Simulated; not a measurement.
```xyz
7

B    -0.8919   -0.2912   -0.2972
C    -0.2192   -1.3446    0.3471
N    -0.4703    0.9431   -0.7658
Al    1.0251    0.0895    0.1293
H    -0.2657   -2.3981    0.5468
H     2.4637    0.6711    0.3450
H    -0.9013    1.8115   -0.4853
```

Geometry: PBE0-D4/def2-TZVP.

Theory: RKS PBE0-D4/def2-TZVPP.

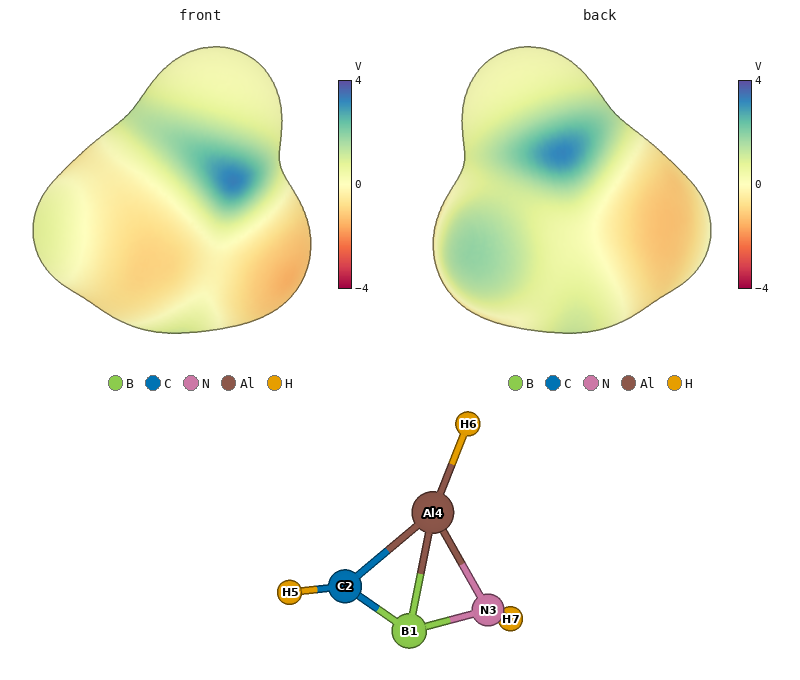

CH$_{3}$AlBN. The molecular electrostatic potential painted on the density surface at 0.002 e/bohr³, seen from the front and from behind; the colour scale runs from red (negative) to blue (positive). The bare structure is drawn below in the same view.

> Describe the electrostatic potential map.

The most negative region (about −1.4 V) lies over N3, the most positive (about +3.2 V) over Al4. N3 is a likely acceptor of a hydrogen bond.

Cost: the PBE0-D4/def2-TZVPP run behind this (7 atoms in its input) took 2.5 s of wall time on 2 threads of Arm Neoverse V2. The host was shared, and the program was a development build.
